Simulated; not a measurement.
# AlH2ClOF2: molecular dynamics (part 1 of 4)

System: AlH2ClOF2.
Method: RHF/def2-SVP.

It belongs to a series of runs on one base structure; here: dynamics from the highest image of the converged band.

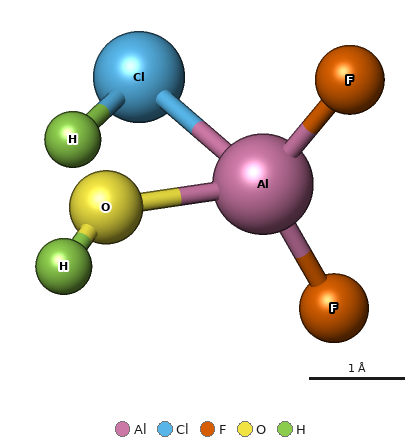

Figure 1. The input geometry (ball-and-stick view, seen at a tilt). Sticks mark near contacts. Bond lengths as drawn: Al–Cl 2.39 Å, Al–F 1.64 Å, Al–O 1.76 Å, Cl–H 1.43 Å and H–O 0.94 Å.

**Key numbers**

| quantity | value |
| --- | --- |
| outcome | finished |
| mean temperature over the second half | 1484 K |
| trajectory | 200 steps, 100 fs |
| ensemble | nve |
| temperature in the input | 300.0 K |
| time step | 0.5 fs |
| potential energy (last step) | −26561.7781 eV |
| mean-field energy (last step) | −26561.7781 eV |
| largest force (length of the vector) (last step) | 6.304 eV/Å |
| hardware | 1 thread of Arm Neoverse V1, 24 GiB of memory available, shared host |
| wall time | 4.7 min |
| peak memory | 0.16 GiB |

**Notes**

So short a trajectory is not equilibrated.

**Input file**
```yaml
crystal:
  periodic: [false, false, false]
  atoms:
    - { symbol: Al, position_ang: [0.008055, -0.319372, -0.074803] }
    - { symbol: Cl, position_ang: [0.063757, 0.005061, 2.297294] }
    - { symbol: F, position_ang: [1.423829, 0.197501, -0.725213] }
    - { symbol: F, position_ang: [-1.396286, 0.269445, -0.691769] }
    - { symbol: O, position_ang: [-0.04438, -1.958519, 0.556137] }
    - { symbol: H, position_ang: [-0.339181, -2.797989, 0.240547] }
    - { symbol: H, position_ang: [-0.026191, -1.334529, 1.812108] }
basis:
  gaussian: { orbitals: def2-SVP }
hamiltonian:
  xc: hf
md:
  timestep: 0.5
  n_steps: 200
  ensemble: nve
  temperature: 300.0
  initial_velocities: maxwell_boltzmann
  seed: 9623
```

Command:
```bash
dft run input.yaml --threads 1 --pin off --max-ram 2048MiB --backend cpu --events-out ev --progress --plain --runs-dir out
```

**The program's output**
```
Engine: dft, aarch64-unknown-linux-gnu
Functional definition: HF
  exchange = exact_x
  correlation = 0
860 factors; integrals over basis functions are off by at most 3.1e-4 eV
mean field evaluation 1: about -26557.1353 eV, gradient 4.6e1 eV
mean field evaluation 2: about -26557.1749 eV, gradient 4.6e1 eV
mean field evaluation 4: about -26560.8879 eV, gradient 2.0e0 eV
mean field evaluation 8: about -26560.9128 eV, gradient 1.7e-1 eV
mean field -26560.91290657 eV, -976.0955456832 hartree, gradient 3.8e-5 eV, S^2 0.000000; 0 other end points of the search recorded, 0 dependent functions left out
the calculation of the forces begins
reference -26560.91290657 eV, -976.0955456832 hartree; 29, 29 occupied and 59, 59 virtual orbitals, 860 factors
md step     0: t =     0.00 fs  T =   300.0 K  F+E_penalty+E_count = -26560.91290657 eV  E_kin = 0.193890 eV  conserved = -26560.71901657 eV  (35 SCF iters)
these checks for a lower state are left out or cut short: starts, cluster_reference, orbital_swaps, neighbouring_geometries, increment
860 factors; integrals over basis functions are off by at most 3.2e-4 eV
mean field evaluation 16: about -26560.9112 eV, gradient 4.4e-4 eV
mean field -26560.91123643 eV, -976.0954843065 hartree, gradient 6.7e-5 eV, S^2 0.000000; 0 other end points of the search recorded, 0 dependent functions left out
the calculation of the forces begins
reference -26560.91123643 eV, -976.0954843065 hartree; 29, 29 occupied and 59, 59 virtual orbitals, 860 factors
md step     1: t =     0.50 fs  T =   297.4 K  F+E_penalty+E_count = -26560.91123643 eV  E_kin = 0.192230 eV  conserved = -26560.71900603 eV  (33 SCF iters)
[... from here on the SCF iterations and repeated set-up lines of each step are left out, up to the last step ...]
md step     2: t =     1.00 fs  T =   290.3 K  F+E_penalty+E_count = -26560.90660227 eV  E_kin = 0.187622 eV  conserved = -26560.71898069 eV  (32 SCF iters)
md step     3: t =     1.50 fs  T =   279.2 K  F+E_penalty+E_count = -26560.89939287 eV  E_kin = 0.180447 eV  conserved = -26560.71894562 eV  (33 SCF iters)
md step     4: t =     2.00 fs  T =   265.0 K  F+E_penalty+E_count = -26560.89015314 eV  E_kin = 0.171247 eV  conserved = -26560.71890658 eV  (33 SCF iters)
md step     5: t =     2.50 fs  T =   248.5 K  F+E_penalty+E_count = -26560.87949168 eV  E_kin = 0.160623 eV  conserved = -26560.71886831 eV  (33 SCF iters)
md step     6: t =     3.00 fs  T =   230.8 K  F+E_penalty+E_count = -26560.86800442 eV  E_kin = 0.149171 eV  conserved = -26560.71883330 eV  (33 SCF iters)
md step     7: t =     3.50 fs  T =   212.7 K  F+E_penalty+E_count = -26560.85623812 eV  E_kin = 0.137437 eV  conserved = -26560.71880101 eV  (33 SCF iters)
md step     8: t =     4.00 fs  T =   194.8 K  F+E_penalty+E_count = -26560.84469689 eV  E_kin = 0.125928 eV  conserved = -26560.71876924 eV  (33 SCF iters)
md step     9: t =     4.50 fs  T =   178.1 K  F+E_penalty+E_count = -26560.83387214 eV  E_kin = 0.115135 eV  conserved = -26560.71873736 eV  (34 SCF iters)
md step    10: t =     5.00 fs  T =   163.3 K  F+E_penalty+E_count = -26560.82426097 eV  E_kin = 0.105555 eV  conserved = -26560.71870578 eV  (34 SCF iters)
md step    11: t =     5.50 fs  T =   151.1 K  F+E_penalty+E_count = -26560.81635677 eV  E_kin = 0.097679 eV  conserved = -26560.71867727 eV  (34 SCF iters)
md step    12: t =     6.00 fs  T =   142.3 K  F+E_penalty+E_count = -26560.81060581 eV  E_kin = 0.091951 eV  conserved = -26560.71865490 eV  (35 SCF iters)
md step    13: t =     6.50 fs  T =   137.3 K  F+E_penalty+E_count = -26560.80735883 eV  E_kin = 0.088719 eV  conserved = -26560.71864028 eV  (34 SCF iters)
md step    14: t =     7.00 fs  T =   136.5 K  F+E_penalty+E_count = -26560.80685225 eV  E_kin = 0.088222 eV  conserved = -26560.71863059 eV  (34 SCF iters)
md step    15: t =     7.50 fs  T =   140.2 K  F+E_penalty+E_count = -26560.80924978 eV  E_kin = 0.090630 eV  conserved = -26560.71861991 eV  (33 SCF iters)
md step    16: t =     8.00 fs  T =   148.7 K  F+E_penalty+E_count = -26560.81473719 eV  E_kin = 0.096137 eV  conserved = -26560.71860058 eV  (33 SCF iters)
md step    17: t =     8.50 fs  T =   162.6 K  F+E_penalty+E_count = -26560.82364303 eV  E_kin = 0.105077 eV  conserved = -26560.71856591 eV  (33 SCF iters)
md step    18: t =     9.00 fs  T =   182.6 K  F+E_penalty+E_count = -26560.83654765 eV  E_kin = 0.118036 eV  conserved = -26560.71851159 eV  (33 SCF iters)
md step    19: t =     9.50 fs  T =   210.3 K  F+E_penalty+E_count = -26560.85435796 eV  E_kin = 0.135922 eV  conserved = -26560.71843595 eV  (33 SCF iters)
md step    20: t =    10.00 fs  T =   247.6 K  F+E_penalty+E_count = -26560.87834393 eV  E_kin = 0.160004 eV  conserved = -26560.71834012 eV  (36 SCF iters)
md step    21: t =    10.50 fs  T =   296.9 K  F+E_penalty+E_count = -26560.91013496 eV  E_kin = 0.191902 eV  conserved = -26560.71823277 eV  (33 SCF iters)
md step    22: t =    11.00 fs  T =   361.3 K  F+E_penalty+E_count = -26560.95162630 eV  E_kin = 0.233489 eV  conserved = -26560.71813779 eV  (33 SCF iters)
md step    23: t =    11.50 fs  T =   443.4 K  F+E_penalty+E_count = -26561.00466254 eV  E_kin = 0.286546 eV  conserved = -26560.71811692 eV  (32 SCF iters)
md step    24: t =    12.00 fs  T =   544.5 K  F+E_penalty+E_count = -26561.07020061 eV  E_kin = 0.351899 eV  conserved = -26560.71830186 eV  (32 SCF iters)
md step    25: t =    12.50 fs  T =   661.6 K  F+E_penalty+E_count = -26561.14652610 eV  E_kin = 0.427608 eV  conserved = -26560.71891826 eV  (32 SCF iters)
md step    26: t =    13.00 fs  T =   783.0 K  F+E_penalty+E_count = -26561.22629836 eV  E_kin = 0.506074 eV  conserved = -26560.72022476 eV  (32 SCF iters)
md step    27: t =    13.50 fs  T =   884.1 K  F+E_penalty+E_count = -26561.29357943 eV  E_kin = 0.571385 eV  conserved = -26560.72219450 eV  (32 SCF iters)
md step    28: t =    14.00 fs  T =   931.2 K  F+E_penalty+E_count = -26561.32567762 eV  E_kin = 0.601830 eV  conserved = -26560.72384761 eV  (32 SCF iters)
md step    29: t =    14.50 fs  T =   906.2 K  F+E_penalty+E_count = -26561.30863670 eV  E_kin = 0.585653 eV  conserved = -26560.72298362 eV  (32 SCF iters)
md step    30: t =    15.00 fs  T =   848.2 K  F+E_penalty+E_count = -26561.26673272 eV  E_kin = 0.548206 eV  conserved = -26560.71852647 eV  (32 SCF iters)
md step    31: t =    15.50 fs  T =   859.7 K  F+E_penalty+E_count = -26561.27033603 eV  E_kin = 0.555631 eV  conserved = -26560.71470546 eV  (32 SCF iters)
md step    32: t =    16.00 fs  T =  1014.4 K  F+E_penalty+E_count = -26561.37308279 eV  E_kin = 0.655603 eV  conserved = -26560.71748004 eV  (32 SCF iters)
md step    33: t =    16.50 fs  T =  1253.8 K  F+E_penalty+E_count = -26561.53480100 eV  E_kin = 0.810344 eV  conserved = -26560.72445667 eV  (32 SCF iters)
md step    34: t =    17.00 fs  T =  1432.2 K  F+E_penalty+E_count = -26561.65415183 eV  E_kin = 0.925650 eV  conserved = -26560.72850191 eV  (32 SCF iters)
md step    35: t =    17.50 fs  T =  1451.7 K  F+E_penalty+E_count = -26561.66589938 eV  E_kin = 0.938215 eV  conserved = -26560.72768446 eV  (32 SCF iters)
md step    36: t =    18.00 fs  T =  1315.1 K  F+E_penalty+E_count = -26561.57441034 eV  E_kin = 0.849967 eV  conserved = -26560.72444370 eV  (32 SCF iters)
md step    37: t =    18.50 fs  T =  1086.9 K  F+E_penalty+E_count = -26561.42356831 eV  E_kin = 0.702474 eV  conserved = -26560.72109474 eV  (32 SCF iters)
md step    38: t =    19.00 fs  T =   841.9 K  F+E_penalty+E_count = -26561.26269257 eV  E_kin = 0.544134 eV  conserved = -26560.71855860 eV  (32 SCF iters)
md step    39: t =    19.50 fs  T =   640.5 K  F+E_penalty+E_count = -26561.13089446 eV  E_kin = 0.413925 eV  conserved = -26560.71696910 eV  (33 SCF iters)
md step    40: t =    20.00 fs  T =   522.7 K  F+E_penalty+E_count = -26561.05391370 eV  E_kin = 0.337801 eV  conserved = -26560.71611308 eV  (33 SCF iters)
md step    41: t =    20.50 fs  T =   510.0 K  F+E_penalty+E_count = -26561.04556420 eV  E_kin = 0.329623 eV  conserved = -26560.71594080 eV  (33 SCF iters)
md step    42: t =    21.00 fs  T =   606.6 K  F+E_penalty+E_count = -26561.10856855 eV  E_kin = 0.392050 eV  conserved = -26560.71651833 eV  (33 SCF iters)
md step    43: t =    21.50 fs  T =   797.6 K  F+E_penalty+E_count = -26561.23360177 eV  E_kin = 0.515502 eV  conserved = -26560.71809993 eV  (36 SCF iters)
md step    44: t =    22.00 fs  T =  1044.3 K  F+E_penalty+E_count = -26561.39594479 eV  E_kin = 0.674906 eV  conserved = -26560.72103865 eV  (32 SCF iters)
md step    45: t =    22.50 fs  T =  1278.7 K  F+E_penalty+E_count = -26561.55169965 eV  E_kin = 0.826404 eV  conserved = -26560.72529552 eV  (32 SCF iters)
md step    46: t =    23.00 fs  T =  1412.0 K  F+E_penalty+E_count = -26561.64175766 eV  E_kin = 0.912584 eV  conserved = -26560.72917329 eV  (32 SCF iters)
md step    47: t =    23.50 fs  T =  1382.0 K  F+E_penalty+E_count = -26561.62138074 eV  E_kin = 0.893158 eV  conserved = -26560.72822229 eV  (32 SCF iters)
md step    48: t =    24.00 fs  T =  1243.5 K  F+E_penalty+E_count = -26561.52326335 eV  E_kin = 0.803703 eV  conserved = -26560.71956032 eV  (32 SCF iters)
md step    49: t =    24.50 fs  T =  1194.8 K  F+E_penalty+E_count = -26561.48388307 eV  E_kin = 0.772200 eV  conserved = -26560.71168317 eV  (32 SCF iters)
md step    50: t =    25.00 fs  T =  1389.0 K  F+E_penalty+E_count = -26561.61437047 eV  E_kin = 0.897698 eV  conserved = -26560.71667242 eV  (32 SCF iters)
md step    51: t =    25.50 fs  T =  1727.4 K  F+E_penalty+E_count = -26561.84395325 eV  E_kin = 1.116387 eV  conserved = -26560.72756664 eV  (32 SCF iters)
md step    52: t =    26.00 fs  T =  1977.3 K  F+E_penalty+E_count = -26562.00956324 eV  E_kin = 1.277940 eV  conserved = -26560.73162332 eV  (32 SCF iters)
md step    53: t =    26.50 fs  T =  2018.4 K  F+E_penalty+E_count = -26562.03321743 eV  E_kin = 1.304484 eV  conserved = -26560.72873300 eV  (32 SCF iters)
md step    54: t =    27.00 fs  T =  1882.9 K  F+E_penalty+E_count = -26561.94099376 eV  E_kin = 1.216924 eV  conserved = -26560.72406964 eV  (32 SCF iters)
md step    55: t =    27.50 fs  T =  1662.1 K  F+E_penalty+E_count = -26561.79468502 eV  E_kin = 1.074218 eV  conserved = -26560.72046666 eV  (33 SCF iters)
md step    56: t =    28.00 fs  T =  1436.2 K  F+E_penalty+E_count = -26561.64657545 eV  E_kin = 0.928232 eV  conserved = -26560.71834379 eV  (33 SCF iters)
md step    57: t =    28.50 fs  T =  1256.1 K  F+E_penalty+E_count = -26561.52912099 eV  E_kin = 0.811841 eV  conserved = -26560.71728046 eV  (33 SCF iters)
md step    58: t =    29.00 fs  T =  1148.6 K  F+E_penalty+E_count = -26561.45914851 eV  E_kin = 0.742310 eV  conserved = -26560.71683848 eV  (33 SCF iters)
md step    59: t =    29.50 fs  T =  1124.6 K  F+E_penalty+E_count = -26561.44366091 eV  E_kin = 0.726855 eV  conserved = -26560.71680592 eV  (33 SCF iters)
md step    60: t =    30.00 fs  T =  1184.5 K  F+E_penalty+E_count = -26561.48282143 eV  E_kin = 0.765571 eV  conserved = -26560.71725069 eV  (33 SCF iters)
md step    61: t =    30.50 fs  T =  1315.9 K  F+E_penalty+E_count = -26561.56901674 eV  E_kin = 0.850488 eV  conserved = -26560.71852884 eV  (32 SCF iters)
md step    62: t =    31.00 fs  T =  1486.6 K  F+E_penalty+E_count = -26561.68200515 eV  E_kin = 0.960821 eV  conserved = -26560.72118384 eV  (32 SCF iters)
md step    63: t =    31.50 fs  T =  1635.3 K  F+E_penalty+E_count = -26561.78232044 eV  E_kin = 1.056913 eV  conserved = -26560.72540751 eV  (32 SCF iters)
md step    64: t =    32.00 fs  T =  1675.0 K  F+E_penalty+E_count = -26561.81207022 eV  E_kin = 1.082521 eV  conserved = -26560.72954955 eV  (32 SCF iters)
md step    65: t =    32.50 fs  T =  1541.3 K  F+E_penalty+E_count = -26561.72468458 eV  E_kin = 0.996153 eV  conserved = -26560.72853180 eV  (32 SCF iters)
md step    66: t =    33.00 fs  T =  1299.4 K  F+E_penalty+E_count = -26561.55802642 eV  E_kin = 0.839815 eV  conserved = -26560.71821178 eV  (35 SCF iters)
md step    67: t =    33.50 fs  T =  1185.7 K  F+E_penalty+E_count = -26561.47465653 eV  E_kin = 0.766329 eV  conserved = -26560.70832704 eV  (32 SCF iters)
md step    68: t =    34.00 fs  T =  1389.6 K  F+E_penalty+E_count = -26561.61249242 eV  E_kin = 0.898102 eV  conserved = -26560.71439020 eV  (32 SCF iters)
md step    69: t =    34.50 fs  T =  1792.2 K  F+E_penalty+E_count = -26561.88633497 eV  E_kin = 1.158287 eV  conserved = -26560.72804777 eV  (32 SCF iters)
md step    70: t =    35.00 fs  T =  2107.3 K  F+E_penalty+E_count = -26562.09527898 eV  E_kin = 1.361924 eV  conserved = -26560.73335524 eV  (32 SCF iters)
md step    71: t =    35.50 fs  T =  2185.6 K  F+E_penalty+E_count = -26562.14284609 eV  E_kin = 1.412545 eV  conserved = -26560.73030123 eV  (31 SCF iters)
md step    72: t =    36.00 fs  T =  2062.5 K  F+E_penalty+E_count = -26562.05808739 eV  E_kin = 1.333006 eV  conserved = -26560.72508157 eV  (32 SCF iters)
md step    73: t =    36.50 fs  T =  1843.9 K  F+E_penalty+E_count = -26561.91271224 eV  E_kin = 1.191742 eV  conserved = -26560.72096980 eV  (32 SCF iters)
md step    74: t =    37.00 fs  T =  1624.5 K  F+E_penalty+E_count = -26561.76839277 eV  E_kin = 1.049934 eV  conserved = -26560.71845861 eV  (32 SCF iters)
md step    75: t =    37.50 fs  T =  1466.2 K  F+E_penalty+E_count = -26561.66475622 eV  E_kin = 0.947590 eV  conserved = -26560.71716649 eV  (32 SCF iters)
md step    76: t =    38.00 fs  T =  1402.0 K  F+E_penalty+E_count = -26561.62287773 eV  E_kin = 0.906119 eV  conserved = -26560.71675897 eV  (33 SCF iters)
md step    77: t =    38.50 fs  T =  1442.6 K  F+E_penalty+E_count = -26561.64953035 eV  E_kin = 0.932334 eV  conserved = -26560.71719626 eV  (32 SCF iters)
md step    78: t =    39.00 fs  T =  1576.5 K  F+E_penalty+E_count = -26561.73764458 eV  E_kin = 1.018903 eV  conserved = -26560.71874127 eV  (33 SCF iters)
md step    79: t =    39.50 fs  T =  1765.2 K  F+E_penalty+E_count = -26561.86267974 eV  E_kin = 1.140831 eV  conserved = -26560.72184897 eV  (32 SCF iters)
md step    80: t =    40.00 fs  T =  1934.6 K  F+E_penalty+E_count = -26561.97703978 eV  E_kin = 1.250306 eV  conserved = -26560.72673358 eV  (32 SCF iters)
md step    81: t =    40.50 fs  T =  1977.4 K  F+E_penalty+E_count = -26562.01010420 eV  E_kin = 1.277989 eV  conserved = -26560.73211513 eV  (32 SCF iters)
md step    82: t =    41.00 fs  T =  1794.5 K  F+E_penalty+E_count = -26561.89309866 eV  E_kin = 1.159795 eV  conserved = -26560.73330346 eV  (32 SCF iters)
md step    83: t =    41.50 fs  T =  1404.1 K  F+E_penalty+E_count = -26561.63149212 eV  E_kin = 0.907466 eV  conserved = -26560.72402646 eV  (32 SCF iters)
md step    84: t =    42.00 fs  T =  1039.7 K  F+E_penalty+E_count = -26561.38136631 eV  E_kin = 0.671957 eV  conserved = -26560.70940959 eV  (32 SCF iters)
md step    85: t =    42.50 fs  T =  1000.4 K  F+E_penalty+E_count = -26561.35528435 eV  E_kin = 0.646591 eV  conserved = -26560.70869379 eV  (33 SCF iters)
md step    86: t =    43.00 fs  T =  1302.4 K  F+E_penalty+E_count = -26561.56410018 eV  E_kin = 0.841739 eV  conserved = -26560.72236145 eV  (32 SCF iters)
md step    87: t =    43.50 fs  T =  1666.8 K  F+E_penalty+E_count = -26561.80892712 eV  E_kin = 1.077223 eV  conserved = -26560.73170450 eV  (32 SCF iters)
md step    88: t =    44.00 fs  T =  1857.9 K  F+E_penalty+E_count = -26561.93195175 eV  E_kin = 1.200736 eV  conserved = -26560.73121603 eV  (36 SCF iters)
md step    89: t =    44.50 fs  T =  1841.6 K  F+E_penalty+E_count = -26561.91677009 eV  E_kin = 1.190228 eV  conserved = -26560.72654176 eV  (32 SCF iters)
md step    90: t =    45.00 fs  T =  1700.7 K  F+E_penalty+E_count = -26561.82119796 eV  E_kin = 1.099134 eV  conserved = -26560.72206429 eV  (32 SCF iters)
md step    91: t =    45.50 fs  T =  1532.8 K  F+E_penalty+E_count = -26561.70968986 eV  E_kin = 0.990652 eV  conserved = -26560.71903767 eV  (32 SCF iters)
md step    92: t =    46.00 fs  T =  1410.2 K  F+E_penalty+E_count = -26561.62881978 eV  E_kin = 0.911438 eV  conserved = -26560.71738165 eV  (32 SCF iters)
md step    93: t =    46.50 fs  T =  1374.4 K  F+E_penalty+E_count = -26561.60510271 eV  E_kin = 0.888274 eV  conserved = -26560.71682840 eV  (32 SCF iters)
md step    94: t =    47.00 fs  T =  1439.3 K  F+E_penalty+E_count = -26561.64756258 eV  E_kin = 0.930244 eV  conserved = -26560.71731896 eV  (32 SCF iters)
md step    95: t =    47.50 fs  T =  1592.3 K  F+E_penalty+E_count = -26561.74817252 eV  E_kin = 1.029080 eV  conserved = -26560.71909228 eV  (32 SCF iters)
md step    96: t =    48.00 fs  T =  1788.7 K  F+E_penalty+E_count = -26561.87860071 eV  E_kin = 1.156012 eV  conserved = -26560.72258825 eV  (32 SCF iters)
md step    97: t =    48.50 fs  T =  1945.5 K  F+E_penalty+E_count = -26561.98529248 eV  E_kin = 1.257407 eV  conserved = -26560.72788515 eV  (32 SCF iters)
md step    98: t =    49.00 fs  T =  1948.9 K  F+E_penalty+E_count = -26561.99264458 eV  E_kin = 1.259584 eV  conserved = -26560.73306034 eV  (32 SCF iters)
md step    99: t =    49.50 fs  T =  1711.6 K  F+E_penalty+E_count = -26561.83846119 eV  E_kin = 1.106216 eV  conserved = -26560.73224550 eV  (32 SCF iters)
md step   100: t =    50.00 fs  T =  1299.6 K  F+E_penalty+E_count = -26561.56029697 eV  E_kin = 0.839955 eV  conserved = -26560.72034197 eV  (32 SCF iters)
md step   101: t =    50.50 fs  T =   988.6 K  F+E_penalty+E_count = -26561.34730681 eV  E_kin = 0.638963 eV  conserved = -26560.70834336 eV  (32 SCF iters)
md step   102: t =    51.00 fs  T =  1014.2 K  F+E_penalty+E_count = -26561.36960717 eV  E_kin = 0.655495 eV  conserved = -26560.71411198 eV  (32 SCF iters)
md step   103: t =    51.50 fs  T =  1268.0 K  F+E_penalty+E_count = -26561.54722722 eV  E_kin = 0.819533 eV  conserved = -26560.72769379 eV  (32 SCF iters)
md step   104: t =    52.00 fs  T =  1461.4 K  F+E_penalty+E_count = -26561.67629743 eV  E_kin = 0.944497 eV  conserved = -26560.73180057 eV  (32 SCF iters)
```
